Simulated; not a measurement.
# Sr2Hf2W: from a guess to a relaxed structure

The task: take a trial cell of Sr2Hf2W to zero force and stress.

Program: an electronic-structure code. Level of theory: DFT PBE, scalar-relativistic, plane waves, PAW. These are calculated values, not measurements.

## Step 1: The starting structure

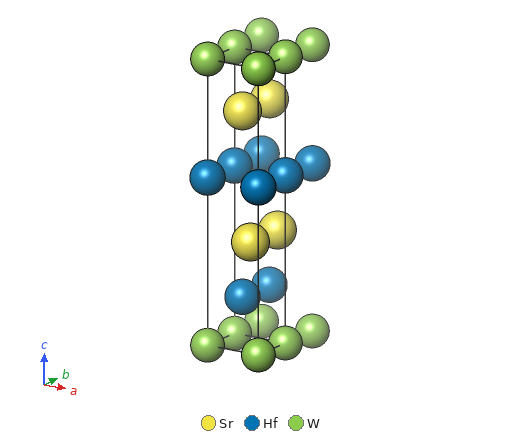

The starting structure, seen slightly off an axis (strontium yellow, hafnium blue, tungsten green). 1×2×1 cells are drawn. Atoms on the faces are drawn again on the opposite ones.

Coordinates:

```xyz
5
Lattice="3.7988 0.0000 0.0000 -1.8994 3.2899 0.0000 0.0000 0.0000 13.9389" Properties=species:S:1:pos:R:3 pbc="T T T"
Sr    1.8994    1.0966    5.1468
Sr    0.0000    2.1932   11.1817
Hf    0.0000    2.1932    2.1293
Hf    0.0000    0.0000    8.1643
W     0.0000    0.0000    0.0000
```

A structure generator made this guess: close-packed layers stacked ABCAB|A (P3m1, No. 156). Its size is a rough estimate.

## Step 2: A first look at the guess

File input.yaml:

```yaml
crystal:
  lattice:
    - [3.79879733, 0.0, 0.0]
    - [-1.89939867, 3.28985499, 0.0]
    - [0.0, 0.0, 13.93891592]
  atoms:
    - { symbol: Sr, position: [0.66666667, 0.33333333, 0.36923725] }
    - { symbol: Sr, position: [0.33333333, 0.66666667, 0.80219593] }
    - { symbol: Hf, position: [0.33333333, 0.66666667, 0.15275791] }
    - { symbol: Hf, position: [0.0, 0.0, 0.58571659] }
    - { symbol: W, position: [0.0, 0.0, 0.0] }
basis:
  ecutwfc: 420
kpoints:
  mp_grid: { grid: [6, 6, 2] }
hamiltonian:
  xc: pbe
scf:
  occupations: { method: gaussian, width: 0.1 }
  lower_state_search: "off"
output:
  forces: true
  stress: true
  eigenvalues: true
```

Launch:

```console
$ dft run input.yaml --threads 1 --pin off --max-ram 2560MiB --backend cpu --events-out ev --progress --plain --runs-dir out
```

Output, shortened:

```text
[...]
SCF converged after 10 iterations
Free energy (F): -48909.696692 eV
[...]
E sigma→0 (E₀):  -48909.670770 eV
Entropy (-TS):   -0.051843 eV (-10.369 meV/atom)
Fermi energy:    9.840533 eV
[...]
--- Forces (eV/Å), atoms counted from 1 ---
  atom   1  Sr     0.00000000    -0.00000000     0.44012499
  atom   2  Sr    -0.00000000     0.00000000     0.26179044
  atom   3  Hf    -0.00000000    -0.00000000    -3.34064285
  atom   4  Hf     0.00000000    -0.00000000    -0.04976123
  atom   5  W     -0.00000000     0.00000000     2.68862932
[...]
--- Stress (GPa, compression-positive) ---
      -10.106431       0.000000       0.000000
        0.000000     -10.106431      -0.000000
        0.000000      -0.000000      -8.620450
  P = ⅓ Tr σ = -9.6111 GPa (-96.111 kbar)
--- Band table (eV; the first three rows and the last of 14) ---
[...]
```

Wall time 23 s (1 thread of Arm Neoverse N1, shared host); peak memory 0.42 GiB.

From the probe: pressure -9.6 GPa, largest force 3.34 eV/Å, gap on this mesh none (metal). A cheap, loose relaxation comes first.

(Continued in part 2 of 3.)
